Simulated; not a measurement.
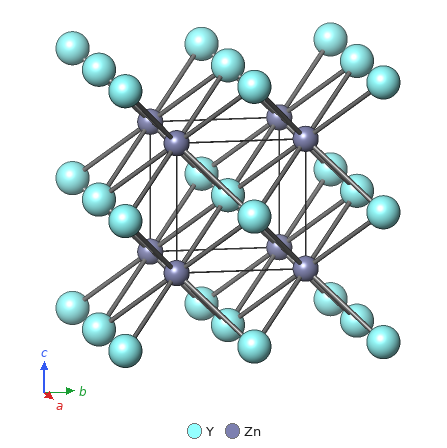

Structure drawing (ball-and-stick), viewed slightly off an axis. One conventional unit cell is framed, with atoms on its boundary repeated. Bonds that leave the box are completed with the atoms at their other ends. Cell: a = 3.58 Å, b = 3.58 Å, c = 3.58 Å, α = 90.00°, β = 90.00°, γ = 90.00°.

The model was built from a structure type filled with these elements by a generator (whether the compound takes this form wasn't checked). Earlier steps of the study may have refined or changed the cell and positions. The program was used for an electronic-structure calculation on it.

What can be read from this drawing?

Answer. Formula: YZn. The lattice is primitive cubic and the space group Pm-3m (No. 221). The structure is of the kind named caesium chloride (CsCl, B2) type. The cell has 2 atoms, namely 1 Y, 1 Zn. Y is surrounded by eight Zn in a cubic arrangement at about 3.1 Å. Zn is coordinated by eight Y in a cubic arrangement at about 3.1 Å. The bonds build a three-dimensional framework.

Calculation details: DFT LDA, scalar-relativistic, plane waves, PAW; E_cut = 420 eV, k-points about 0.13 Å⁻¹ apart, Gaussian smearing of 0.1 eV, no spin polarisation.

Predict the gap.

Answer. A metal: bands cross the Fermi level.

How are the electrons shared out in a Bader analysis?

Answer. Y +1.25 e; Zn -1.25 e.

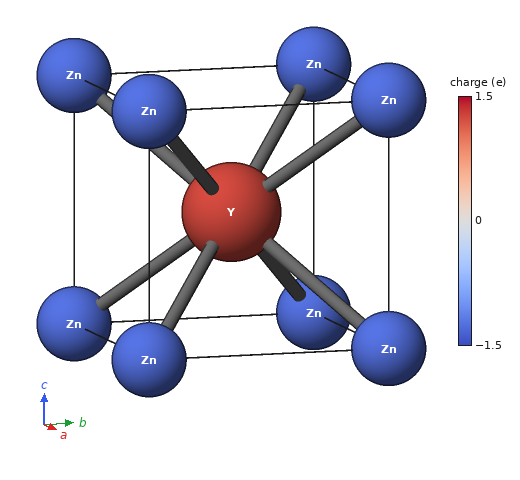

The atoms coloured by those charges. The run's cell of 2 atoms is drawn, so axes and origin can differ from the first picture.

Is this the optimised geometry for these settings?

Answer. No. All forces vanish to within 0.01 eV/Å. The pressure is -5.4 GPa, so the cell would contract.

Cost: the LDA single point behind this (2 atoms in its input) took 30 s of wall time on one thread of Arm Neoverse V2, with a peak memory of 0.58 GiB. Command: `dft run input.yaml --threads 1 --pin off --max-ram 2560MiB --backend cpu --events-out ev --progress --plain --runs-dir out`. The host was shared with other jobs. The program was a development build.
